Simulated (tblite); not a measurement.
# C$_{4}$H$_{5}$O$_{3}$S: geometry relaxation (part 1 of 2)

System: C$_{4}$H$_{5}$O$_{3}$S, multiplicity 2, SMILES C=C[C](C=O)[SH](=O)=O.
Method: GFN2-xTB geometry optimisation, gas phase (tblite 0.8.0).

It belongs to a series of runs on one base structure; here: H removed from sp3 C.

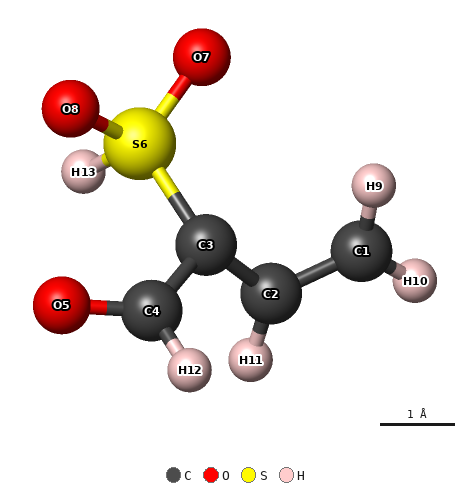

Fig. 1: The starting structure (ball-and-stick view, seen at a tilt; atoms are numbered from 1 in the order of the input).

### Input file
```
{"job": {"kind": "relax", "xc": "GFN2-xTB", "basis": "xTB"}, "charge": 0, "multiplicity": 2}
C      2.068600     0.492300     0.236000
C      1.127500    -0.224400    -0.436000
C     -0.185500    -0.329800     0.232000
C     -0.816100    -1.643900     0.197400
O     -1.987500    -1.855800    -0.141100
S     -1.252000     1.035300    -0.038400
O     -0.785800     2.315200     0.564400
O     -2.577000     0.726500     0.585200
H      1.727100     0.917300     1.173700
H      3.059900     0.626300    -0.154000
H      1.353100    -0.706300    -1.378800
H     -0.267400    -2.561500     0.510600
H     -1.469300     1.209300    -1.368700
```

The first line tells a small driver script what to run in tblite; the rest is the geometry in Å.

Machine: 1 CPU thread, shared host.

Run as:
```bash
OMP_NUM_THREADS=1 python <driver script> task.json out
```

### What the program printed
```
step      E/eV     max force
  0    -717.10156    6.594
  1    -717.62343    2.361
  2    -717.76439    1.122
  3    -717.85564    0.872
  4    -717.91874    0.749
  5    -717.96174    0.641
  6    -718.00920    0.541
  7    -718.03541    0.456
  8    -718.05626    0.499
  9    -718.07677    0.406
 10    -718.09072    0.378
 11    -718.10155    0.342
 12    -718.11068    0.290
 13    -718.12167    0.318
 14    -718.13299    0.351
 15    -718.14503    0.314
 16    -718.16111    0.375
 17    -718.18463    0.497
 18    -718.21642    0.627
 19    -718.24700    0.494
 20    -718.26779    0.336
 21    -718.28438    0.361
 22    -718.30263    0.407
 23    -718.31684    0.378
 24    -718.33131    0.323
 25    -718.34338    0.256
 26    -718.35663    0.301
 27    -718.36901    0.383
 28    -718.38462    0.345
 29    -718.39923    0.333
 30    -718.41564    0.352
 31    -718.42394    0.454
 32    -718.44157    0.374
 33    -718.45393    0.320
 34    -718.47282    0.301
 35    -718.48214    0.333
 36    -718.50388    0.445
 37    -718.51804    0.365
 38    -718.53052    0.411
 39    -718.53995    0.314
 40    -718.55349    0.322
 41    -718.57480    0.218
 42    -718.58386    0.167
 43    -718.58720    0.168
 44    -718.58991    0.168
 45    -718.59515    0.160
 46    -718.60055    0.173
 47    -718.60592    0.225
 48    -718.61108    0.231
 49    -718.61673    0.206
 50    -718.62287    0.237
 51    -718.62880    0.222
 52    -718.63148    0.266
 53    -718.63513    0.198
 54    -718.63675    0.115
 55    -718.63845    0.100
 56    -718.63937    0.090
 57    -718.64153    0.163
 58    -718.64377    0.180
 59    -718.64708    0.200
 60    -718.65001    0.149
 61    -718.65205    0.128
 62    -718.65340    0.144
 63    -718.65461    0.102
 64    -718.65597    0.098
 65    -718.65731    0.089
 66    -718.65869    0.080
 67    -718.65985    0.102
 68    -718.66096    0.110
 69    -718.66206    0.086
 70    -718.66322    0.082
 71    -718.66450    0.118
 72    -718.66587    0.110
 73    -718.66722    0.113
 74    -718.66846    0.113
 75    -718.66967    0.086
 76    -718.67095    0.123
 77    -718.67244    0.121
 78    -718.67401    0.144
 79    -718.67474    0.282
 80    -718.67780    0.138
 81    -718.68081    0.125
 82    -718.68569    0.073
 83    -718.68743    0.313
 84    -718.68889    0.114
 85    -718.68995    0.095
 86    -718.69134    0.183
 87    -718.69296    0.190
 88    -718.69579    0.146
 89    -718.69524    0.501
 90    -718.70052    0.180
 91    -718.70233    0.120
 92    -718.70430    0.396
 93    -718.70684    0.149
 94    -718.70995    0.117
 95    -718.71365    0.115
 96    -718.71551    0.320
 97    -718.71660    0.287
 98    -718.71824    0.145
 99    -718.71930    0.076
100    -718.71974    0.074
101    -718.72021    0.062
102    -718.72053    0.041
103    -718.72077    0.084
104    -718.72099    0.066
105    -718.72123    0.060
106    -718.72152    0.062
107    -718.72171    0.036
108    -718.72181    0.023
109    -718.72189    0.020
110    -718.72194    0.019
111    -718.72197    0.020
112    -718.72200    0.020
113    -718.72206    0.022
114    -718.72215    0.025
115    -718.72228    0.025
116    -718.72240    0.026
117    -718.72247    0.026
118    -718.72252    0.025
119    -718.72258    0.017
120    -718.72263    0.014
121    -718.72266    0.020
122    -718.72268    0.021
123    -718.72271    0.022
124    -718.72273    0.016
125    -718.72275    0.009
```

### Trajectory as extended XYZ (Å, eV, eV/Å), 17 of the 126 frames kept, from step=0 to step=125
```
13
Properties=species:S:1:pos:R:3:forces:R:3 step=0 energy=-717.10156
C     2.0686    0.4923    0.2360   -1.3990  -0.5490  -0.7400
C     1.1275   -0.2244   -0.4360    0.3970   1.1720   1.7240
C    -0.1855   -0.3298    0.2320    1.1270  -1.8070  -1.9420
C    -0.8161   -1.6439    0.1974   -2.0990  -0.4970  -0.2610
O    -1.9875   -1.8558   -0.1411    1.5310   0.7350   0.3220
S    -1.2520    1.0353   -0.0384   -3.4440   2.4700   5.0510
O    -0.7858    2.3152    0.5644    0.3780  -2.1770  -1.8970
O    -2.5770    0.7265    0.5852    2.3230   0.0070  -1.8720
H     1.7271    0.9173    1.1737    0.5750   0.1110  -0.1920
H     3.0599    0.6263   -0.1540    0.0580   0.0690   0.2040
H     1.3531   -0.7063   -1.3788   -0.1690  -0.2280   0.1800
H    -0.2674   -2.5615    0.5106    0.5320   0.7210   0.0170
H    -1.4693    1.2093   -1.3687    0.1910  -0.0290  -0.5930
13
Properties=species:S:1:pos:R:3:forces:R:3 step=8 energy=-718.05626
C     2.0361    0.5412    0.2350   -0.0310  -0.0560   0.0370
C     1.1154   -0.2017   -0.3918    0.1010   0.0620  -0.0020
C    -0.2344   -0.3808    0.0286    0.1490  -0.2750  -0.0150
C    -0.8843   -1.6492    0.1104   -0.0700   0.0380   0.0250
O    -2.0522   -1.8634   -0.1208    0.0190  -0.2320   0.0690
S    -1.3221    1.0230    0.0745    0.0130  -0.0400   0.1240
O    -0.6514    2.2111    0.4908    0.2220   0.1640   0.2470
O    -2.6123    0.7163    0.5846    0.0220   0.0770   0.1150
H     1.8264    0.9882    1.1924   -0.0690   0.1340  -0.0990
H     3.0443    0.6417   -0.1358   -0.1200  -0.0020  -0.0490
H     1.3677   -0.7479   -1.3043    0.1830   0.0020   0.2270
H    -0.2083   -2.4502    0.5156   -0.1960   0.1460  -0.2340
H    -1.4292    1.1721   -1.2969   -0.2240  -0.0180  -0.4450
13
Properties=species:S:1:pos:R:3:forces:R:3 step=16 energy=-718.16111
C     2.0005    0.5761    0.2509   -0.1240  -0.0030  -0.0420
C     1.1188   -0.2474   -0.3436    0.1520   0.2130  -0.1520
C    -0.2654   -0.4122   -0.0507    0.3000  -0.2170   0.0590
C    -0.9272   -1.6743    0.0611   -0.0020   0.0620  -0.0890
O    -2.1041   -1.9182   -0.0914    0.2660   0.0330   0.0570
S    -1.2891    1.0454    0.0687   -0.0280  -0.2350   0.1850
O    -0.5334    2.1717    0.5284    0.0050  -0.0250  -0.2500
O    -2.5559    0.7728    0.6548   -0.0200   0.0610   0.0770
H     1.7787    1.1238    1.1515   -0.1020   0.0520  -0.1230
H     3.0018    0.6587   -0.1496   -0.1170   0.0210   0.1450
H     1.5103   -0.8164   -1.1902   -0.1860  -0.2260   0.1980
H    -0.2107   -2.4635    0.4118   -0.2170   0.0550  -0.1550
H    -1.5287    1.1837   -1.3195    0.0710   0.2090   0.0890
13
Properties=species:S:1:pos:R:3:forces:R:3 step=23 energy=-718.31684
C     1.9167    0.6684    0.2250    0.0390  -0.0180  -0.0040
C     1.1483   -0.3087   -0.3059   -0.2120  -0.2750   0.1490
C    -0.2386   -0.4687   -0.1083   -0.1220   0.1040  -0.0120
C    -0.9269   -1.7293   -0.0442    0.2210   0.1290   0.1480
O    -2.1240   -1.8942   -0.0663   -0.0770   0.0570  -0.1340
S    -1.2382    1.0351    0.0992    0.0880  -0.1410  -0.2740
O    -0.3531    2.1177    0.4236   -0.2970   0.0990   0.1730
O    -2.4343    0.8363    0.8509    0.2940   0.0620  -0.0210
H     1.5432    1.3676    0.9590    0.0540  -0.0790  -0.2560
H     2.9502    0.7342   -0.0641    0.1110   0.0600   0.0640
H     1.6343   -1.0874   -0.9009   -0.0960   0.1220   0.1090
H    -0.2445   -2.5928    0.1542   -0.0440   0.1600  -0.1660
H    -1.6375    1.3221   -1.2397    0.0410  -0.2820   0.2240
13
Properties=species:S:1:pos:R:3:forces:R:3 step=31 energy=-718.42394
C     1.9043    0.6894    0.1691    0.0250   0.1930   0.0860
C     1.1935   -0.4067   -0.1963   -0.2130  -0.0080   0.0700
C    -0.1988   -0.4492   -0.0708   -0.1810  -0.0350   0.1640
C    -0.9473   -1.6785   -0.1398    0.3440   0.0820  -0.1230
O    -2.1475   -1.7993   -0.1555   -0.0670   0.0520  -0.0610
S    -1.1741    1.0365    0.1764   -0.2860  -0.1140  -0.1850
O    -0.3800    2.2135    0.3901   -0.1810  -0.0150  -0.0260
O    -2.2817    0.8041    1.0383    0.0010   0.0320   0.0490
H     1.3795    1.5415    0.5949    0.3130  -0.2710  -0.1870
H     2.9666    0.7829    0.0627    0.1800  -0.2110  -0.0730
H     1.6288   -1.3270   -0.5866    0.2860   0.2700   0.1050
H    -0.2713   -2.5677   -0.1591   -0.1770   0.0280   0.0270
H    -1.6764    1.1612   -1.1412   -0.0450  -0.0030   0.1540
13
Properties=species:S:1:pos:R:3:forces:R:3 step=39 energy=-718.53995
C     1.9733    0.7104    0.1379   -0.0330  -0.1000   0.0550
C     1.2162   -0.3878   -0.1039   -0.2630  -0.0850   0.0070
C    -0.1799   -0.4343   -0.0076   -0.1470   0.0260   0.1750
C    -0.9497   -1.6328   -0.1936    0.1560   0.0060  -0.2720
O    -2.1549   -1.6911   -0.2969    0.0700   0.0990   0.0120
S    -1.2474    0.9967    0.2280   -0.0670  -0.0520  -0.1530
O    -0.5037    2.2150    0.3374    0.2260   0.1170   0.0680
O    -2.3111    0.7785    1.1506    0.1610  -0.1000  -0.0790
H     1.4952    1.6299    0.4272    0.1580   0.0950  -0.0390
H     3.0436    0.6400    0.0583    0.0250   0.1770   0.0150
H     1.7053   -1.3121   -0.4003   -0.0370  -0.0170   0.0360
H    -0.3239   -2.5442   -0.2784   -0.0350  -0.0990   0.1030
H    -1.7675    1.0322   -1.0765   -0.2160  -0.0690   0.0730
13
Properties=species:S:1:pos:R:3:forces:R:3 step=47 energy=-718.60592
C     1.9903    0.7216    0.1349   -0.0830   0.1150  -0.0900
C     1.2194   -0.3918    0.0068    0.0480   0.0010  -0.0190
C    -0.1757   -0.4360   -0.0033    0.0180  -0.1210  -0.0220
C    -0.9455   -1.6126   -0.2959    0.0200  -0.0380  -0.0680
O    -2.1481   -1.5986   -0.4531   -0.0070   0.0390  -0.0470
S    -1.2520    0.9731    0.2433   -0.0840   0.0110  -0.0750
O    -0.4785    2.1826    0.2521   -0.1420   0.0530   0.0540
O    -2.1999    0.7369    1.2823    0.1980   0.0890   0.0610
H     1.5428    1.7025    0.2102    0.0350  -0.1330   0.0450
H     3.0660    0.6559    0.1019   -0.0590  -0.0320   0.0660
H     1.7167   -1.3465   -0.1360    0.0050  -0.0620   0.0080
H    -0.3772   -2.5603   -0.4014    0.0490   0.0860   0.0950
H    -1.9627    0.9736   -0.9595    0.0020  -0.0070  -0.0060
13
Properties=species:S:1:pos:R:3:forces:R:3 step=55 energy=-718.63845
C     1.9778    0.7103    0.1179    0.0190   0.0860   0.0480
C     1.2280   -0.4185    0.0533   -0.0110   0.0170  -0.0360
C    -0.1645   -0.4326   -0.0548   -0.0120  -0.0140   0.0000
C    -0.9414   -1.5913   -0.3724    0.0440  -0.0010   0.0180
O    -2.1309   -1.5468   -0.6107   -0.0570  -0.0310  -0.0240
S    -1.2414    0.9749    0.2442    0.0230   0.0140  -0.0480
O    -0.5166    2.2105    0.1586    0.0100   0.0500  -0.0090
O    -2.0194    0.7193    1.4133    0.0430  -0.0010   0.0080
H     1.5024    1.6757    0.0943    0.0190   0.0410   0.0120
H     3.0522    0.6730    0.1684   -0.0040  -0.0480   0.0390
H     1.7268   -1.3833    0.0322   -0.0280  -0.0310  -0.0520
H    -0.3822   -2.5462   -0.4081   -0.0210  -0.0250   0.0170
H    -2.0951    0.9556   -0.8539   -0.0240  -0.0590   0.0270
13
Properties=species:S:1:pos:R:3:forces:R:3 step=62 energy=-718.65340
C     1.9737    0.7166    0.1543   -0.0040  -0.0010  -0.0390
C     1.2125   -0.4000    0.0250    0.0400  -0.0810   0.0400
C    -0.1732   -0.4177   -0.1279    0.0070  -0.0050   0.0260
C    -0.9468   -1.5929   -0.4005    0.0860   0.0350   0.0070
O    -2.1212   -1.5701   -0.7035   -0.0880   0.0060   0.0070
S    -1.2274    0.9863    0.2216    0.0600   0.0030  -0.0240
O    -0.5375    2.2344    0.0631   -0.0150  -0.0130  -0.0960
O    -1.8750    0.7237    1.4662   -0.0770  -0.0060   0.1210
H     1.5272    1.6965    0.1272    0.0290  -0.0190   0.0270
H     3.0433    0.6327    0.2428   -0.0030   0.0590   0.0540
H     1.7038   -1.3689    0.0088    0.0200  -0.0250  -0.0710
H    -0.3970   -2.5526   -0.3199   -0.0010   0.0270  -0.0170
H    -2.1867    0.9125   -0.7748   -0.0530   0.0190  -0.0360
```

Run time: the GFN2-xTB geometry optimisation behind this (13 atoms in its input) took 0.63 s of wall time on one thread of Arm Neoverse V2, with a peak memory of 0.18 GiB. The machine was shared with other jobs.
